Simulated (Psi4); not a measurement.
# Run report: GeH4, frequency calculation

GeH4, SMILES [H][Ge]([H])([H])[H], computed with PBE/pcseg-1, RKS (Psi4 1.11).

The geometry was optimised with PBE/pcseg-1.

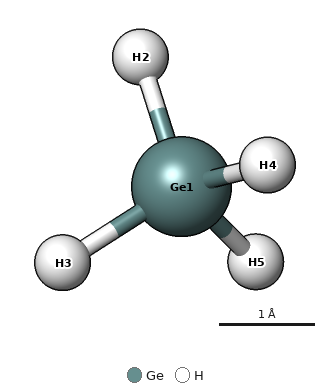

Fig. 1: The structure as given in the input (ball-and-stick view, seen at a tilt; atoms are numbered from 1 in the order of the input). Sticks mark near contacts.

### Key numbers

- outcome: converged
- total energy: −2078.830489 hartree
- basis functions: 47
- HOMO: −8.37 eV
- LUMO: 0.28 eV
- dipole moment: 0.00 D
- hardware: 1 thread of Intel Xeon (Granite Rapids), 12 GiB of memory available, shared host
- wall time: 64 s
- peak memory: 0.84 GiB

### The input (geh4_ase.py)
```python
import numpy as np
from ase.calculators.psi4 import Psi4
from ase.io import read
from ase.vibrations import Vibrations

a = read('geh4.xyz')
calc = Psi4(atoms=a, method='pbe', basis='pcseg-1', memory='1600MB', num_threads=1, charge=0, multiplicity=1, label='psi4-calc', reference='rks')
a.calc = calc

vib = Vibrations(a, delta=0.01)
vib.run()
vib.summary()
```

### File geh4.xyz
```
5
GeH4
Ge     0.000095     0.000357    -0.000191
H      0.011656    -0.018802     1.544408
H      1.452851     0.011329    -0.525349
H     -0.736329     1.265418    -0.493837
H     -0.727911    -1.256723    -0.525680
```

Launched with:
```bash
python geh4_ase.py
```

### Output
```
gradient() will perform analytic gradient computation.

   => Loading Basis Set <=

    Name: PCSEG-1
    Role: ORBITAL
    Keyword: BASIS

         ---------------------------------------------------------
                                   SCF
                              RKS Reference
                        1 Threads,   1525 MiB Core
         ---------------------------------------------------------

  ==> Geometry <==

    Molecular point group: c1
    Full point group: C1

    Geometry (in Angstrom), charge = 0, multiplicity = 1:

       Center              X                  Y                   Z               Mass
    ------------   -----------------  -----------------  -----------------  -----------------
         GE           0.000001460944     0.000002663314    -0.000133243292    73.921177761000
         H            0.011562460944    -0.019156336686     1.544465756708     1.007825032230
         H            1.452757460944     0.010974663314    -0.525291243292     1.007825032230
         H           -0.736422539056     1.265063663314    -0.493779243292     1.007825032230
         H           -0.728004539056    -1.257077336686    -0.515622243292     1.007825032230

  Running in c1 symmetry.

  Rotational constants: A =      2.63628  B =      2.63334  C =      2.62447 [cm^-1]
  Rotational constants: A =  79033.78581  B =  78945.63629  C =  78679.55095 [MHz]
  Nuclear repulsion =   45.130580191503533

  Charge       = 0
  Multiplicity = 1
  Electrons    = 36
  Nalpha       = 18
  Nbeta        = 18

  ==> Algorithm <==

  SCF Algorithm Type is DF.
  DIIS enabled.
  MOM disabled.
  Fractional occupation disabled.
  Guess Type is SAD.
  Energy threshold   = 1.00e-08
  Density threshold  = 1.00e-08
  Integral threshold = 1.00e-12

  ==> Primary Basis <==

  Basis Set: PCSEG-1
    Blend: PCSEG-1
    Number of shells: 23
    Number of basis functions: 47
    Number of Cartesian functions: 49
    Spherical Harmonics?: true
    Max angular momentum: 2

  ==> DFT Potential <==

   => LibXC <=

    Version 7.1.2

   => Composite Functional: PBE <=

    PBE GGA Exchange-Correlation Functional

    Deriv               =              1
    GGA                 =           TRUE
    Meta                =          FALSE

    Exchange Hybrid     =          FALSE
    MP2 Hybrid          =          FALSE

   => Exchange Functionals <=

    1.0000     XC_GGA_X_PBE

   => Correlation Functionals <=

    1.0000     XC_GGA_C_PBE

   => LibXC Density Thresholds  <==

    XC_GGA_C_PBE:  1.00E-12
    XC_GGA_X_PBE:  1.00E-15

   => Molecular Quadrature <=

    Radial Scheme          =       TREUTLER
    Pruning Scheme         =           NONE
    Nuclear Scheme         =       TREUTLER

    Blocking Scheme        =         OCTREE
    BS radius alpha        =              1
    Pruning alpha          =              1
    Radial Points          =             75
    Spherical Points       =            302
    Total Points           =         108971
    Total Blocks           =            870
    Max Points             =            256
    Max Functions          =             47
    Weights Tolerance      =       1.00E-15

   => Loading Basis Set <=

    Name: (PCSEG-1 AUX)
    Role: JKFIT
    Keyword: DF_BASIS_SCF

  ==> Integral Setup <==

  DFHelper Memory: AOs need 0.007 GiB; user supplied 0.986 GiB.
  SCF_SUBTYPE=INCORE selected. In-core MEM_DF algorithm will be used.
  Using in-core AOs.

  ==> MemDFJK: Density-Fitted J/K Matrices <==

    J tasked:                   Yes
    K tasked:                    No
    wK tasked:                   No
    Memory [MiB]:              1010
    Algorithm:                 Core
    Schwarz Cutoff:           1E-12
    Mask sparsity (%):       0.0000
    Fitting Condition:        1E-10

   => Auxiliary Basis Set <=

  Basis Set: (PCSEG-1 AUX)
    Blend: DEF2-UNIVERSAL-JKFIT
    Number of shells: 84
    Number of basis functions: 338
    Number of Cartesian functions: 451
    Spherical Harmonics?: true
    Max angular momentum: 5

  Cached 100.0% of DFT collocation blocks in 0.131 [GiB].

  Minimum eigenvalue in the overlap matrix is 1.3977829737E-02.
  Reciprocal condition number of the overlap matrix is 3.3850084876E-03.
    Using symmetric orthogonalization.

  ==> Pre-Iterations <==

  SCF Guess: Superposition of Atomic Densities via on-the-fly atomic UHF (no occupation information).

   -------------------------
    Irrep   Nso     Nmo
   -------------------------
     A         47      47
   -------------------------
    Total      47      47
   -------------------------

  ==> Iterations <==

                           Total Energy        Delta E     RMS |[F,P]|

   @DF-RKS iter SAD: -2075.53600134017597   -2.07554e+03   0.00000e+00
   @DF-RKS iter   1: -2078.01330029951532   -2.47730e+00   2.45947e-02 ADIIS/DIIS
   @DF-RKS iter   2: -2077.72270193871873    2.90598e-01   3.69492e-02 ADIIS/DIIS
   @DF-RKS iter   3: -2078.82179655498294   -1.09909e+00   2.20301e-03 ADIIS/DIIS
   @DF-RKS iter   4: -2078.82974674693105   -7.95019e-03   6.15374e-04 ADIIS/DIIS
   @DF-RKS iter   5: -2078.83047729934879   -7.30552e-04   1.17406e-05 DIIS
   @DF-RKS iter   6: -2078.83047750065543   -2.01307e-07   1.56637e-06 DIIS
   @DF-RKS iter   7: -2078.83047750572587   -5.07043e-09   4.78854e-07 DIIS
   @DF-RKS iter   8: -2078.83047750625246   -5.26597e-10   3.43258e-08 DIIS
   @DF-RKS iter   9: -2078.83047750625292   -4.54747e-13   3.08654e-09 DIIS
  Energy and wave function converged.

  ==> Post-Iterations <==

   Electrons on quadrature grid:
      Ntotal   =   35.9999864889 ; deviation = -1.351e-05

    Orbital Energies [Eh]
    ---------------------

    Doubly Occupied:

       1A   -396.939484     2A    -49.096297     3A    -43.736026
       4A    -43.736023     5A    -43.736011     6A     -5.955740
       7A     -4.191661     8A     -4.191655     9A     -4.191637
      10A     -1.100152    11A     -1.100126    12A     -1.100115
      13A     -1.097705    14A     -1.097691    15A     -0.511168
      16A     -0.308150    17A     -0.307758    18A     -0.307361

    Virtual:

      19A      0.010485    20A      0.022349    21A      0.022618
      22A      0.023230    23A      0.231570    24A      0.231745
      25A      0.231950    26A      0.235312    27A      0.235486
      28A      0.289583    29A      0.396096    30A      0.396362
      31A      0.396702    32A      0.434022    33A      0.760119
      34A      0.760336    35A      0.762116    36A      1.700719
      37A      1.700903    38A      1.701122    39A      1.907438
      40A      1.909139    41A      1.910230    42A      2.070522
      43A      2.074676    44A      2.076395    45A      2.197642
      46A      2.198536    47A      2.199877

    Final Occupation by Irrep:
              A
    DOCC [    18 ]
    NA   [    18 ]
    NB   [    18 ]

  @DF-RKS Final Energy: -2078.83047750625292

   => Energetics <=

    Nuclear Repulsion Energy =             45.1305801915035332
    One-Electron Energy =               -2986.4868347469318905
    Two-Electron Energy =                 942.6527012704366371
    DFT Exchange-Correlation Energy =     -80.1269242212615183
    Empirical Dispersion Energy =           0.0000000000000000
    VV10 Nonlocal Energy =                  0.0000000000000000
    Total Energy =                      -2078.8304775062529188

Computation Completed

Properties will be evaluated at   0.000000,   0.000000,   0.000000 [a0]

Properties computed using the SCF density matrix

 Multipole Moments:

 ------------------------------------------------------------------------------------
     Multipole            Electronic (a.u.)      Nuclear  (a.u.)        Total (a.u.)
 ------------------------------------------------------------------------------------

 L = 1.  Multiply by 2.5417464519 to convert [e a0] to [Debye]
 Dipole X            :         -0.0002553           -0.0001142           -0.0003694
 Dipole Y            :         -0.0004247           -0.0002081           -0.0006328
 Dipole Z            :         -0.0139272            0.0104110           -0.0035162
 Magnitude           :                                                    0.0035917

 ------------------------------------------------------------------------------------

	total time  =          1 seconds =       0.02 minutes

         ------------------------------------------------------------
                                   SCF GRAD
         ------------------------------------------------------------

  ==> Geometry <==

    Molecular point group: c1
    Full point group: C1

    Geometry (in Angstrom), charge = 0, multiplicity = 1:

       Center              X                  Y                   Z               Mass
    ------------   -----------------  -----------------  -----------------  -----------------
         GE           0.000001460944     0.000002663314    -0.000133243292    73.921177761000
         H            0.011562460944    -0.019156336686     1.544465756708     1.007825032230
         H            1.452757460944     0.010974663314    -0.525291243292     1.007825032230
         H           -0.736422539056     1.265063663314    -0.493779243292     1.007825032230
         H           -0.728004539056    -1.257077336686    -0.515622243292     1.007825032230

  Nuclear repulsion =   45.130580191503533

  ==> Basis Set <==

  Basis Set: PCSEG-1
    Blend: PCSEG-1
    Number of shells: 23
    Number of basis functions: 47
    Number of Cartesian functions: 49
    Spherical Harmonics?: true
    Max angular momentum: 2

  ==> DFJKGrad: Density-Fitted SCF Gradients <==

    Gradient:                    1
    J tasked:                  Yes
    K tasked:                   No
    wK tasked:                  No
    Integrals threads:           1
    Memory [MiB]:             1144
    Schwarz Cutoff:          1E-12
    Fitting Condition:       1E-10

   => Auxiliary Basis Set <=

  Basis Set: (PCSEG-1 AUX)
    Blend: DEF2-UNIVERSAL-JKFIT
    Number of shells: 84
    Number of basis functions: 338
    Number of Cartesian functions: 451
    Spherical Harmonics?: true
    Max angular momentum: 5

  ==> DFT Potential <==

   => LibXC <=

    Version 7.1.2

   => Composite Functional: PBE <=

    PBE GGA Exchange-Correlation Functional

    Deriv               =              1
    GGA                 =           TRUE
    Meta                =          FALSE

    Exchange Hybrid     =          FALSE
    MP2 Hybrid          =          FALSE

   => Exchange Functionals <=

    1.0000     XC_GGA_X_PBE

   => Correlation Functionals <=

    1.0000     XC_GGA_C_PBE

   => LibXC Density Thresholds  <==

    XC_GGA_C_PBE:  1.00E-12
    XC_GGA_X_PBE:  1.00E-15

   => Molecular Quadrature <=

    Radial Scheme          =       TREUTLER
    Pruning Scheme         =           NONE
    Nuclear Scheme         =       TREUTLER

    Blocking Scheme        =         OCTREE
    BS radius alpha        =              1
    Pruning alpha          =              1
    Radial Points          =             75
    Spherical Points       =            302
    Total Points           =         108971
    Total Blocks           =            870
    Max Points             =            256
    Max Functions          =             47
    Weights Tolerance      =       1.00E-15

  -Total Gradient:
     Atom            X                  Y                   Z
    ------   -----------------  -----------------  -----------------
       1       -0.000422270328    -0.000725605855    -0.000639120221
       2       -0.000095285439    -0.000170848661    -0.000393300888
       3       -0.000235883014     0.000037869181     0.000160495874
       4        0.000151089534    -0.000199812341     0.000140525215
       5        0.000603574914     0.001058076197     0.000730446892

	total time  =          1 seconds =       0.02 minutes
```

### Standard output
```
---------------------
  #    meV     cm^-1
---------------------
  0    9.3i     74.8i
  1    8.1i     65.4i
  2    6.8i     54.7i
  3    1.7i     13.9i
  4    0.8i      6.7i
  5    1.1       8.6
  6   97.1     783.0
  7   97.3     784.4
  8   97.4     785.6
  9  111.6     899.8
 10  111.7     901.0
 11  260.6    2102.1
 12  262.3    2115.4
 13  262.3    2115.6
 14  262.3    2115.9
---------------------
Zero-point energy: 0.782 eV
```

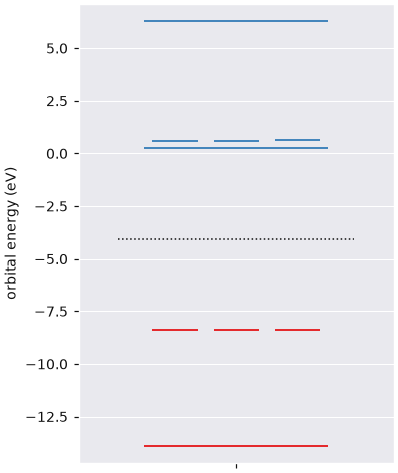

Fig. 2: Orbital energies near the frontier; the dotted line parts filled from empty levels, and levels within 0.02 eV of each other stand side by side. Highest filled −8.37 eV, lowest empty 0.28 eV, 8.65 eV apart.
